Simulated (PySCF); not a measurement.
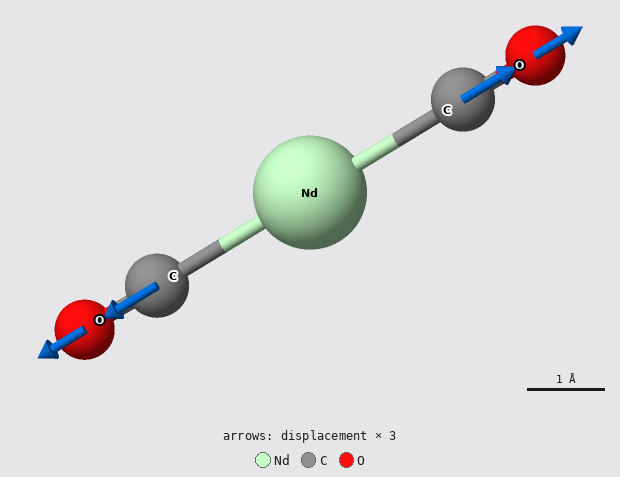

A relaxation of NdC2O2 (charge +3). The starting structure is drawn; blue arrows show the displacements, magnified 3 times. The two geometries are superimposed by the best rigid fit.

The picture is a ball-and-stick view, seen from a free direction.

Computed with RKS PBE0, Nd lcecp-1-SVP with ECP49, C def2-SVP, O def2-SVP; non-relativistic Hamiltonian with scalar-relativistic core potentials; density fitting in PySCF. Settings: symmetry kept (D∞h).

Q: What did the optimiser do to the structure, and how much energy did it gain?

A: The energy falls by 78.5 kJ/mol in 6 geometry steps. Largest force component: 7.3 eV/Å at the start, 0.0027 eV/Å at the end. The largest moves after the best rigid fit, 0.29 Å, are those of C atoms. By element the largest moves are C 0.29 Å, O 0.25 Å. Nd stays in place. Among the contacts that change: C–Nd 2.431 → 2.720 Å, C–O 1.150 → 1.112 Å.

The PySCF run behind this (5 atoms in its input) took 19 s of wall time on 2 threads of Arm Neoverse V1. The host was shared with other jobs.
